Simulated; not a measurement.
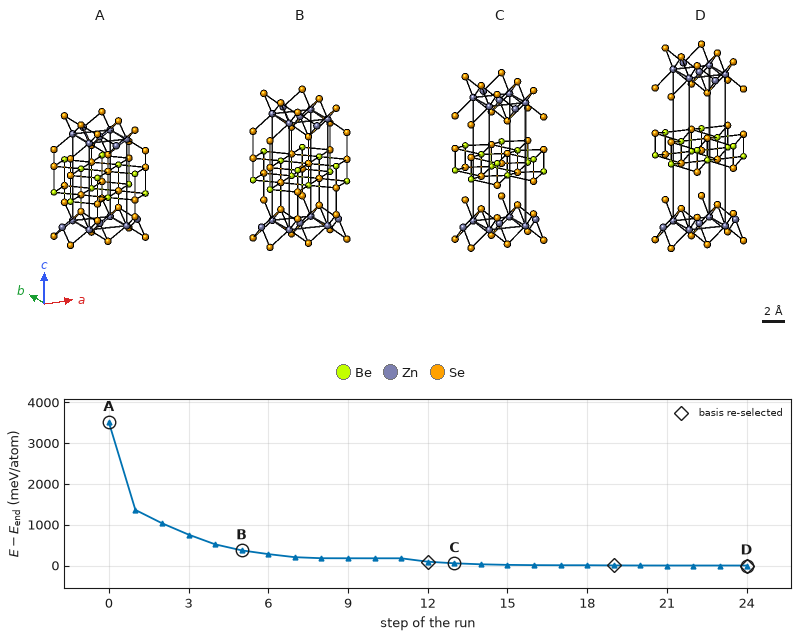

Frames of a relaxation of solid BeZnSe$_{2}$ (a generated structure, set up in P4/nmm) (coarse preliminary run), marked on the history of the run. Style: ball-and-stick. Shown: the cell of the calculation, slightly off an axis.

Computed with DFT PBE, scalar-relativistic, plane waves, PAW.

Input
```yaml
crystal:
  lattice:
    - [3.87567467, 0.0, 0.0]
    - [0.0, 3.87567467, 0.0]
    - [0.0, 0.0, 8.45218267]
  atoms:
    - { symbol: Be, position: [0.0, 0.5, 0.65165198] }
    - { symbol: Be, position: [0.5, 0.0, 0.34834802] }
    - { symbol: Zn, position: [0.0, 0.0, 0.0] }
    - { symbol: Zn, position: [0.5, 0.5, 0.0] }
    - { symbol: Se, position: [0.0, 0.5, 0.15651] }
    - { symbol: Se, position: [0.5, 0.0, 0.84349] }
    - { symbol: Se, position: [0.0, 0.5, 0.34989899] }
    - { symbol: Se, position: [0.5, 0.0, 0.65010101] }
basis:
  ecutwfc: 420
kpoints:
  mp_grid: { grid: [4, 4, 2] }
hamiltonian:
  xc: pbe
scf:
  occupations: { method: gaussian, width: 0.1 }
  lower_state_search: "off"
output:
  forces: true
  stress: true
  eigenvalues: true
relax:
  adjacent_minimum: "off"
  f_tol: 0.04
  max_steps: 70
  cell: { stress_tol: 0.4 }
```

Run as
```bash
dft run input.yaml --threads 1 --pin off --max-ram 2560MiB --backend cpu --events-out ev --progress --plain --runs-dir out
```

What happens along the run?

Answer. The largest moves relative to the cell, 1.44 Å, are those of Be1 and Be2. Be1 goes along −c. By element the largest moves are Be 1.44 Å, Se 0.88 Å. Zn stays in place. Cell: a = b 3.876 → 3.739 Å (−3.5 %), c 8.452 → 14.801 Å (+75.1 %). Volume +63.0 %. Among the contacts that change: Se5–Se7 1.635 → 4.421 Å, Be1–Se7 2.550 → 2.148 Å, Zn3–Se5 2.346 → 2.485 Å, Be1–Se8 2.741 → 2.698 Å. Near contacts open: Se5–Se7 (1.63 → 4.42 Å), Se6–Se8 (1.63 → 4.42 Å). Bond angles that change, for instance: Se5–Zn3–Se5 111.4° → 97.6°, Zn3–Se5–Zn3 111.4° → 97.6°, Se5–Zn3–Se6 108.5° → 115.7°. The space group stays P4/nmm (No. 129). After 21 accepted moves (24 points after the start) the energy has fallen by 3518 meV per atom. Largest force component: 43 eV/Å at the start, 0.015 eV/Å at the end. The pressure goes from 75.27 to 0.02 GPa. At 3 points the geometry stayed and the basis and grid were re-selected for the new cell (energy shift of 83.4 meV per atom at most each time). Energy changes below include the shifts from bases selected anew. From step 0 to 5: Be and Se atoms move most (0.51 Å), volume +29.6 %, energy −3146 meV per atom. From step 5 to 13: Be atoms move most (0.33 Å), volume +3.1 %, energy −317 meV per atom. From step 13 to 24: Se atoms move most (0.33 Å), volume +22.0 %, energy −54.7 meV per atom.

```csv
step,"E − E(0), meV/atom","largest force component, eV/Å","pressure, GPa","volume, Å³/atom",note
0,0.00,42.6244,75.27,15.870,
1,-2153.22,8.4206,30.05,16.766,
2,-2479.98,5.7632,17.49,18.218,
3,-2758.69,3.5180,8.82,19.336,
4,-2997.62,2.0001,4.91,20.013,
5,-3145.72,1.5228,2.99,20.569,
6,-3237.43,1.2023,0.56,20.870,
7,-3313.06,0.7041,0.23,20.863,
8,-3338.47,0.1706,0.73,20.178,
9,-3339.63,0.2520,0.06,20.485,
10,-3340.25,0.0529,-0.05,20.507,
11,-3340.28,0.0105,-0.01,20.529,
12,-3423.72,0.0172,3.99,20.529,"same geometry, new basis"
13,-3462.83,0.0756,2.51,21.204,
14,-3487.37,0.0930,1.37,21.921,
15,-3501.53,0.0836,0.95,22.561,
16,-3508.03,0.1225,0.56,23.242,
17,-3510.64,0.0599,0.13,23.912,
18,-3510.71,0.0320,-0.05,24.006,
19,-3514.74,0.0313,0.16,24.006,"same geometry, new basis"
20,-3516.27,0.0084,0.11,24.605,
21,-3516.92,0.0237,0.11,25.233,
22,-3517.03,0.0234,0.05,25.651,
23,-3517.01,0.0147,0.02,25.872,
24,-3517.53,0.0145,0.02,25.872,"same geometry, new basis"
```

The PBE cell relaxation behind this (8 atoms in its input) took 3.3 min on one thread of Intel Xeon Platinum 8488C (Sapphire Rapids), with a peak memory of 0.55 GiB. The host was shared, and the program was a development build.
